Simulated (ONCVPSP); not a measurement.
# Pseudopotential generation for Sb: ONCV, PBE

Task: generate the file, and judge it by its errors in other configurations, its logarithmic derivatives, its ghosts and its cutoff.

Program: ONCVPSP 4.0.1.1 (patched build). Reference atom: PBE, scalar-relativistic, spherical and spin-unpolarised. All values are calculated.

## 1. The design

The settings as typed:

```
element                 : antimony (Sb, Z = 51)
type                    : optimised norm-conserving Vanderbilt (ONCV)
frozen core             : [Ar] 3d10
valence charge          : 23
reference configuration : 4s2 4p6 4d10 5s2 5p3
partial waves           : 4s+5s: rc 1.20 bohr, ncon 4, nbas 8, qcut 9.3 1/bohr, 2 projectors; 4p+5p: rc 1.55 bohr, ncon 5, nbas 9, qcut 10.6 1/bohr, 3 projectors, debl 1.9 Ha; 4d: rc 1.05 bohr, ncon 4, nbas 8, qcut 8.5 1/bohr, 2 projectors, debl 1.7 Ha
local potential         : polynomial inside 0.75 bohr (lpopt 3, dvloc0 0 Ha)
core correction         : Teter function, fcfact 5.75, rcfact 1.6
```

The nodes and maxima of the atom's own shells, from an earlier all-electron run, set the scale for the radii.

All-electron outer shells of the reference configuration (PBE, scalar-relativistic, ld1.x):

```tsv
shell	level (eV)	outermost node (bohr)	outermost maximum (bohr)
3p	-750.40	0.13	0.29
3d	-515.87	–	0.24
4s	-148.83	0.39	0.73
4p	-101.79	0.39	0.76
4d	-33.51	0.38	0.84
5s	-12.83	0.95	1.90
5p	-4.83	1.04	2.35
```

## 2. The generation run

The input, Sb.dat:

```
# ATOM AND REFERENCE CONFIGURATION
# atsym  z   nc   nv     iexc    psfile
  Sb 51.00    6    5        4      upf
#
#   n    l    f
    1    0    2.00
    2    0    2.00
    2    1    6.00
    3    0    2.00
    3    1    6.00
    3    2   10.00
    4    0    2.00
    4    1    6.00
    4    2   10.00
    5    0    2.00
    5    1    3.00
#
# PSEUDOPOTENTIAL AND OPTIMIZATION
# lmax
    2
#
#   l,   rc,      ep,       ncon, nbas, qcut
    0    1.20    0.00    4    8    9.30
    1    1.55    0.00    5    9   10.60
    2    1.05    0.00    4    8    8.50
#
# LOCAL POTENTIAL
# lloc, lpopt,  rc(5),   dvloc0
    4    3    0.75    0.00
#
# VANDERBILT-KLEINMAN-BYLANDER PROJECTORs
# l, nproj, debl
    0    2    2.70
    1    3    1.90
    2    2    1.70
#
# MODEL CORE CHARGE
# icmod, fcfact, rcfact
    3    5.75    1.60
#
# LOG DERIVATIVE ANALYSIS
# epsh1, epsh2, depsh
   -7.00    5.00    0.04
#
# OUTPUT GRID
# rlmax, drl
    6.00    0.01
#
# TEST CONFIGURATIONS
# ncnf
    4
# nvcnf
#   n    l    f
    5
    4    0    2.00
    4    1    6.00
    4    2   10.00
    5    0    2.00
    5    1    2.00
#
    5
    4    0    2.00
    4    1    6.00
    4    2   10.00
    5    0    2.00
    5    1    1.00
#
    5
    4    0    2.00
    4    1    6.00
    4    2   10.00
    5    0    2.00
    5    1    0.00
#
    5
    4    0    2.00
    4    1    6.00
    4    2    9.00
    5    0    2.00
    5    1    4.00
#
```

The run is started by

```bash
oncvpsp.x < Sb.dat > Sb.out
```

What the program wrote to Sb.out (without the consistency checks and plot data):

```text
ONCVPSP  (Optimized Norm-Conservinng Vanderbilt PSeudopotential)
scalar-relativistic version 4.0.1.1, modified

#   n    l    f        energy (Ha)
    1    0    2.00    -1.1137177E+03
    2    0    2.00    -1.6947481E+02
    2    1    6.00    -1.5214197E+02
    3    0    2.00    -3.3226150E+01
    3    1    6.00    -2.7576610E+01
    3    2   10.00    -1.8957814E+01
    4    0    2.00    -5.4695594E+00
    4    1    6.00    -3.7406078E+00
    4    2   10.00    -1.2313839E+00
    5    0    2.00    -4.7152657E-01
    5    1    3.00    -1.7742736E-01

Reference configufation results
  iterations    25
  all-electron total energy (Ha)   -6.48145081D+03

Begin loop to  construct optimized pseudo wave functions
and semi-local pseudopoentials for all angular momenta

Calculating optimized projector #   1

 for l=   0

    Fraction of norm inside rc  0.927456
    Optimizing pswf for qcut=   9.28 a_B^-1,  ecut=  43.10 Ha
    Residual kinetic energy error=  7.66D-05 Ha

    Energy error per electron        Cutoff
         Ha          eV             Ha
         0.01000     0.27211       29.34
         0.00100     0.02721       36.50
         0.00010     0.00272       42.81
         0.00001     0.00027      116.91

Calculating optimized projector #   2

 for l=   0

    Fraction of norm inside rc  0.063111
    Optimizing pswf for qcut=   9.28 a_B^-1,  ecut=  43.10 Ha
    Residual kinetic energy error=  6.75D-05 Ha

    Energy error per electron        Cutoff
         Ha          eV             Ha
         0.01000     0.27211       26.15
         0.00100     0.02721       35.01
         0.00010     0.00272       42.04
         0.00001     0.00027       89.58

   Wellstate for l =  1  n =  6
     eigenvalue =   1.7226
     asymptotic potential =   2.2226
     half-point radius =  3.0241

Calculating optimized projector #   1

 for l=   1

    Fraction of norm inside rc  0.975893
    Optimizing pswf for qcut=  10.59 a_B^-1,  ecut=  56.11 Ha
    Residual kinetic energy error=  1.50D-07 Ha

    Energy error per electron        Cutoff
         Ha          eV             Ha
         0.01000     0.27211       20.18
         0.00100     0.02721       24.77
         0.00010     0.00272       30.61
         0.00001     0.00027       44.99

Calculating optimized projector #   2

 for l=   1

    Fraction of norm inside rc  0.071813
    Optimizing pswf for qcut=  10.59 a_B^-1,  ecut=  56.11 Ha
    Residual kinetic energy error=  1.12D-07 Ha

    Energy error per electron        Cutoff
         Ha          eV             Ha
         0.01000     0.27211       15.59
         0.00100     0.02721       20.88
         0.00010     0.00272       26.17
         0.00001     0.00027       42.95

Calculating optimized projector #   3

 for l=   1

    Fraction of norm inside rc  0.133253
    Optimizing pswf for qcut=  10.59 a_B^-1,  ecut=  56.11 Ha
    Residual kinetic energy error=  7.97D-07 Ha

    Energy error per electron        Cutoff
         Ha          eV             Ha
         0.01000     0.27211       18.15
         0.00100     0.02721       22.90
         0.00010     0.00272       39.38
         0.00001     0.00027       48.88

   Wellstate for l =  2  n =  5
     eigenvalue =   0.4686
     asymptotic potential =   0.9686
     half-point radius =  3.9077

Calculating optimized projector #   1

 for l=   2

    Fraction of norm inside rc  0.586059
    Optimizing pswf for qcut=   8.49 a_B^-1,  ecut=  36.02 Ha
    Residual kinetic energy error=  9.06D-03 Ha

    Energy error per electron        Cutoff
         Ha          eV             Ha
         0.01000     0.27211       35.57
         0.00100     0.02721      110.13
         0.00010     0.00272      203.97
         0.00001     0.00027      233.88

Calculating optimized projector #   2

 for l=   2

    Fraction of norm inside rc  0.052488
    Optimizing pswf for qcut=   8.49 a_B^-1,  ecut=  36.02 Ha
    Residual kinetic energy error=  1.65D-03 Ha

    Energy error per electron        Cutoff
         Ha          eV             Ha
         0.01000     0.27211       28.52
         0.00100     0.02721       38.05
         0.00010     0.00272       69.39
         0.00001     0.00027      235.18

Construct Vanderbilt / Kleinmman-Bylander projectors

B matrix Hermiticity error, ll=   0
   1   2    1.0474E-03

  Orthonormal projector coefficients  2.4525E+01  4.0776E+00

B matrix Hermiticity error, ll=   1
   1   2    4.8805E-04
   1   3   -9.3742E-04
   2   3    1.1034E-04

  Orthonormal projector coefficients  1.8607E+01  4.8875E+00  4.7090E-01

B matrix Hermiticity error, ll=   2
   1   2    2.3477E-04

  Orthonormal projector coefficients  2.4625E+01  6.5257E+00

Model core correction analysis
  based on d2Exc/dn_idn_j

d2excae - all-electron derivatives

   -3.595605D-02   -3.283430D-02   -2.505915D-02   -2.733268D-03
   -1.465210D-03
   -3.283440D-02   -3.107527D-02   -2.515793D-02   -3.153296D-03
   -1.514802D-03
   -2.505932D-02   -2.515802D-02   -2.369498D-02   -6.398737D-03
   -2.920914D-03
   -2.733210D-03   -3.153160D-03   -6.398397D-03   -2.515822D-02
   -2.009702D-02
   -1.465216D-03   -1.514775D-03   -2.920766D-03   -2.009632D-02
   -2.193077D-02

d2excps - pseudofunction derivatives with no core correction

   -4.176784D-02   -3.675461D-02   -2.675097D-02   -3.584423D-03
   -1.813343D-03
   -3.675514D-02   -3.418838D-02   -2.696482D-02   -3.753339D-03
   -1.800805D-03
   -2.675126D-02   -2.696491D-02   -2.537646D-02   -6.548737D-03
   -3.030901D-03
   -3.584259D-03   -3.753232D-03   -6.548401D-03   -2.526150D-02
   -2.014080D-02
   -1.813402D-03   -1.800792D-03   -3.030755D-03   -2.014010D-02
   -2.195165D-02

rms 2nd derivative error    1.917816E-03

rmatch, rhocmatch    0.5213   48.7171

Teter function model core charge with specified parameters

d2excps - pseudofunction derivatives with core correction

   -2.743759D-02   -2.617812D-02   -2.157448D-02   -2.085291D-03
   -1.081142D-03
   -2.617812D-02   -2.569435D-02   -2.249590D-02   -2.698688D-03
   -1.228670D-03
   -2.157448D-02   -2.249589D-02   -2.271138D-02   -6.084627D-03
   -2.748161D-03
   -2.085201D-03   -2.698538D-03   -6.084287D-03   -2.508655D-02
   -2.006131D-02
   -1.081126D-03   -1.228632D-03   -2.748011D-03   -2.006061D-02
   -2.191064D-02

rms 2nd derivative error    3.043250E-03

Pseudoatom total energy -241.682003

Diagnostic tests using Vanderbilt-Kleinman-Bylander pseudopotentials
  1 or more projectors used as specified by nproj input data

   l    rcore       rmatch      e in        delta e   norm test  slope test

   0   1.2046033   1.2411777  -5.4695594   0.0000015   1.0002854   1.0002771
   0   1.2046033   1.2411777  -0.4715266   0.0000212   1.0000916   1.0000768

   1   1.5579633   1.6052665  -3.7406078   0.0000077   1.0002716   1.0002580
   1   1.5579633   1.6052665  -0.1774274   0.0000075   1.0000516   1.0000368
   1   1.5579633   1.6052665   1.7225726   0.0000668   1.0002857   1.0002857

   2   1.0560597   1.0881240  -1.2313839   0.0000133   1.0002011   1.0002597
   2   1.0560597   1.0881240   0.4686161   0.0000597   1.0004351   1.0004351

 Testing for bound ghosts
   n   l    E NL Schr. Eq   E Basis Diag.   E Cutoff

   1   0       -5.469558       -5.469555    182.09
   2   0       -0.471505       -0.374948    182.09

   2   1       -3.740600       -3.740599    207.18
   3   1       -0.177420       -0.118825    207.18

   3   2       -1.231371       -1.227216    308.65

 Testing for highly-localized positive-energy ghosts
       l    <radius>/rc     E Basis Diag.   E Cutoff

       0        0.802917        9.173186    182.09  WARNING - GHOST(+)

Test configuration 0

   n   l     f        eae           eps        diff
   1   0  2.0000-1113.71769235
   2   0  2.0000 -169.47480926
   2   1  6.0000 -152.14197159
   3   0  2.0000  -33.22614957
   3   1  6.0000  -27.57660970
   3   2 10.0000  -18.95781436
   4   0  2.0000   -5.46955942   -5.46955795    1.47D-06
   4   1  6.0000   -3.74060781   -3.74060008    7.73D-06
   4   2 10.0000   -1.23138386   -1.23137058    1.33D-05
   5   0  2.0000   -0.47152657   -0.47150536    2.12D-05
   5   1  3.0000   -0.17742736   -0.17741983    7.52D-06

    Total energies and differences
      AE_ref= -6.48145081D+03  AE_tst= -6.48145081D+03  dif=  0.00D+00
      PS_ref= -2.41682003D+02  PS_tst= -2.41682003D+02  dif=  9.09D-13
      PSP excitation error= -9.09D-13

Test configuration 1

   n   l     f        eae           eps        diff
   1   0  2.0000-1114.03413789
   2   0  2.0000 -169.78975401
   2   1  6.0000 -152.45709383
   3   0  2.0000  -33.54052377
   3   1  6.0000  -27.89099726
   3   2 10.0000  -19.27218047
   4   0  2.0000   -5.78291286   -5.78306144   -1.49D-04
   4   1  6.0000   -4.05387737   -4.05396641   -8.90D-05
   4   2 10.0000   -1.54373569   -1.54371834    1.74D-05
   5   0  2.0000   -0.75847059   -0.75845383    1.68D-05
   5   1  2.0000   -0.44074538   -0.44073816    7.22D-06

    Total energies and differences
      AE_ref= -6.48145081D+03  AE_tst= -6.48114516D+03  dif=  3.06D-01
      PS_ref= -2.41682003D+02  PS_tst= -2.41376282D+02  dif=  3.06D-01
      PSP excitation error= -6.67D-05

Test configuration 2

   n   l     f        eae           eps        diff
   1   0  2.0000-1114.40503870
   2   0  2.0000 -170.15759820
   2   1  6.0000 -152.82527887
   3   0  2.0000  -33.90719696
   3   1  6.0000  -28.25769439
   3   2 10.0000  -19.63884373
   4   0  2.0000   -6.14729266   -6.14777866   -4.86D-04
   4   1  6.0000   -4.41798677   -4.41828901   -3.02D-04
   4   2 10.0000   -1.90576267   -1.90573898    2.37D-05
   5   0  2.0000   -1.08105357   -1.08106368   -1.01D-05
   5   1  1.0000   -0.73798249   -0.73798969   -7.21D-06

    Total energies and differences
      AE_ref= -6.48145081D+03  AE_tst= -6.48055833D+03  dif=  8.92D-01
      PS_ref= -2.41682003D+02  PS_tst= -2.40789307D+02  dif=  8.93D-01
      PSP excitation error= -2.13D-04

Test configuration 3

   n   l     f        eae           eps        diff
   1   0  2.0000-1114.82081685
   2   0  2.0000 -170.56853830
   2   1  6.0000 -153.23674348
   3   0  2.0000  -34.31627465
   3   1  6.0000  -28.66680760
   3   2 10.0000  -20.04791085
   4   0  2.0000   -6.55256835   -6.55361922   -1.05D-03
   4   1  6.0000   -4.82272418   -4.82338313   -6.59D-04
   4   2 10.0000   -2.30697675   -2.30695404    2.27D-05
   5   0  2.0000   -1.42976855   -1.42984599   -7.74D-05

    Total energies and differences
      AE_ref= -6.48145081D+03  AE_tst= -6.47966114D+03  dif=  1.79D+00
      PS_ref= -2.41682003D+02  PS_tst= -2.39891869D+02  dif=  1.79D+00
      PSP excitation error= -4.66D-04

Test configuration 4

   n   l     f        eae           eps        diff
   1   0  2.0000-1114.02000865
   2   0  2.0000 -169.79431244
   2   1  6.0000 -152.46056889
   3   0  2.0000  -33.53229450
   3   1  6.0000  -27.88278763
   3   2 10.0000  -19.26670462
   4   0  2.0000   -5.73136979   -5.73018424    1.19D-03
   4   1  6.0000   -3.99104412   -3.99078226    2.62D-04
   4   2  9.0000   -1.45075373   -1.45015118    6.03D-04
   5   0  2.0000   -0.54040968   -0.54028989    1.20D-04
   5   1  4.0000   -0.21678152   -0.21676516    1.64D-05

    Total energies and differences
      AE_ref= -6.48145081D+03  AE_tst= -6.48030719D+03  dif=  1.14D+00
      PS_ref= -2.41682003D+02  PS_tst= -2.40538340D+02  dif=  1.14D+00
      PSP excitation error= -3.71D-05
```

Wall time 7.2 s (1 thread of Neoverse-N1, shared host).

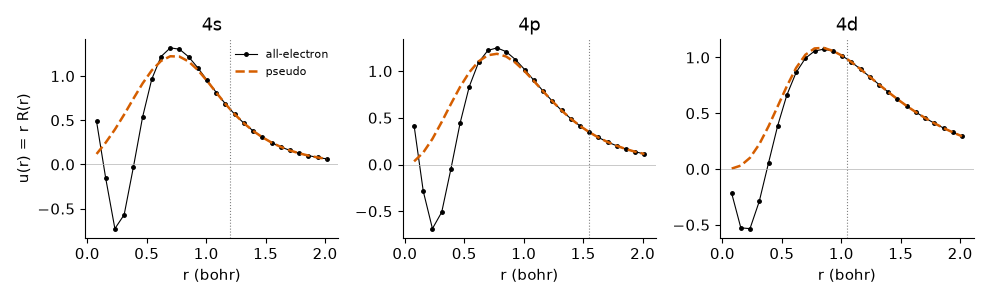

All-electron and pseudo partial waves (4s, 4p, 4d), with the matching radii dotted. The curves join 26 sampled radii, too few to resolve the innermost nodes.

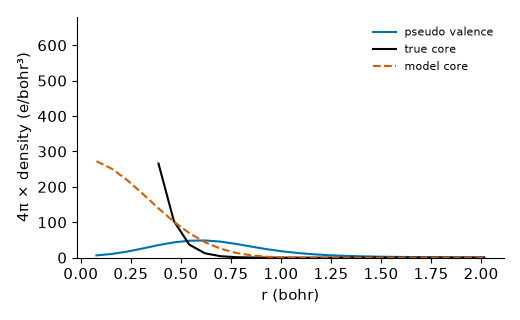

Valence density, true core and model core. The true core is left out near the nucleus, where the program caps it.

## 3. Transferability, from the output's test configurations

Excitation and ionisation energies from 4s2 4p6 4d10 5s2 5p3, with the error of the potential.

```csv
valence configuration,charge,ΔE all-electron (eV),error AE − PS (meV)
4s2 4p6 4d10 5s2 5p2,+1,8.317,-1.8
4s2 4p6 4d10 5s2 5p1,+2,24.286,-5.8
4s2 4p6 4d10 5s2 5p0,+3,48.699,-13
4s2 4p6 4d9 5s2 5p4,0,31.120,-1.0
```

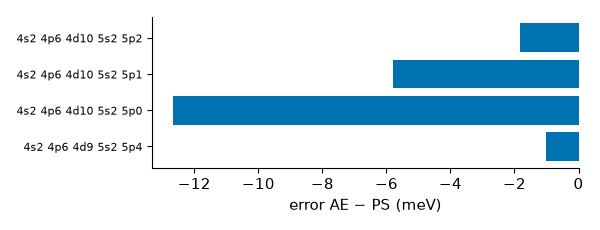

Error of the potential in each test configuration.

## 4. Logarithmic derivatives

Taken from the files of the generation run. The phase is arctan(r·R′/R) of the radial function R, unwrapped, with energies in Ha. A pole is an energy at which the radial function vanishes at the test radius. The pseudo phase is shifted by a multiple of π to meet the all-electron one at the reference energy. Levels narrower than the energy grid can be missing from the poles. The last column is the largest difference on the grid between −0.5 and +0.5 Ha.

```tsv
channel	radius (bohr)	reference (Ha)	poles AE	poles PS	window around the reference with phases within 0.05 rad (Ha)	largest difference near zero (rad)
s	1.22	-0.47	-4.36	-4.36	the whole range	0.000
p	1.58	-0.18	-3.47	-3.47	the whole range	0.000
d	1.07	-1.23	2.68	2.68	the whole range	0.000
```

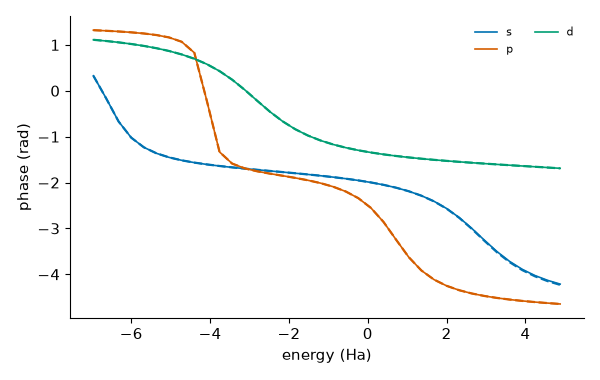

Phases by channel: all-electron solid, pseudo dashed.

## 5. Convergence and ghost test

Read off the output, the cutoffs (Ha) at which the residual kinetic energy of the hardest occupied pseudo-wave falls to 1 and 0.1 mHa per electron: 110 Ha and 204 Ha.

The program's own ghost test: no bound ghost flagged; GHOST(+) flagged for s at 249.6 eV.

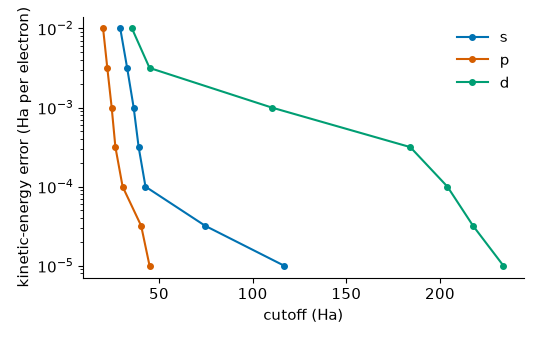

Convergence profile of the first projector's wave in each channel.

## 6. What came out

| quantity | value |
| --- | --- |
| cutoffs for 1 and 0.1 mHa per electron, occupied waves | 110 Ha and 204 Ha |
| bound ghosts | none found |
| GHOST(+) flags | s at 250 eV |
| largest test error (AE − PS) | -13 meV, for 4s2 4p6 4d10 5s2 5p0 |
| largest phase difference near zero energy, channels read | 0.000 rad |
| rms error of d²Exc/dn², without and with the model core | 1.92 and 3.04 mHa |

**Reading.** By total energies transferability is good: the largest error is 13 meV on 48.7 eV, for 4s2 4p6 4d10 5s2 5p0. It counts as very hard, with 110 Ha needed at the looser tolerance. At the looser tolerance the 4d wave is the slowest; 4s needs 36 Ha. The program's ghost test flags no bound state. Near zero energy the phases of the channels with partial waves agree within 0.001 rad. The program also flags highly localised states, GHOST(+) (s).
